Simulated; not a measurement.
# Layer-resolved density of states of 2H-TaSe₂ monolayer

The density of states of 2H-TaSe₂ monolayer, projected onto the atoms of each layer (PBE-D3(BJ), 18 × 18 k-points in the plane). Symbols along the top name the layers, the dashed line is the Fermi level. The brightest or darkest 1 % of values share one colour.

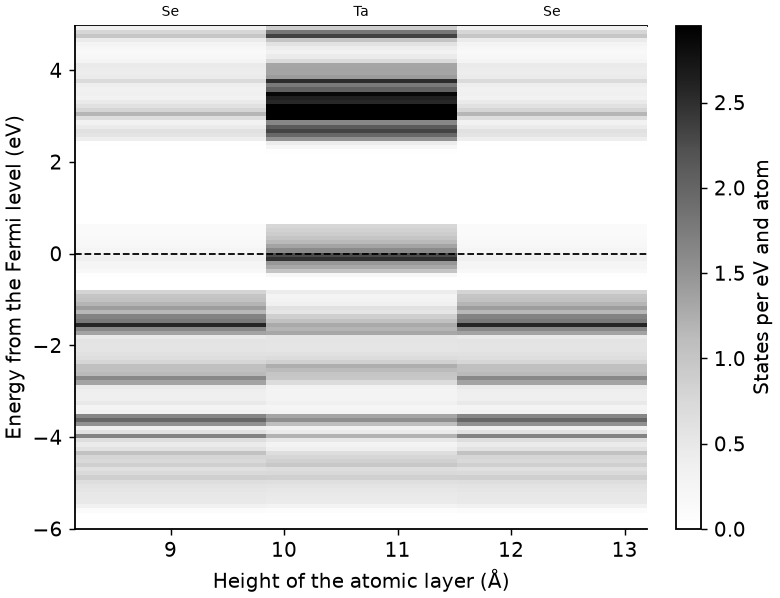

Within 1 eV of the Fermi level the Ta layer at 10.7 Å has the most states, 0.78 per eV and atom, and the Se layers at 9.0 and 12.4 Å the fewest, 0.20. Spin–orbit coupling is left out.

Unless a measurement is named, the values are calculated.

Measured cost: 20 s on 2 threads of Arm Neoverse V1, shared host (SCF, bands and DOS, PBE-D3(BJ), TaSe2, 3 atoms, k-mesh 18×18×1, cutoff 420 eV).
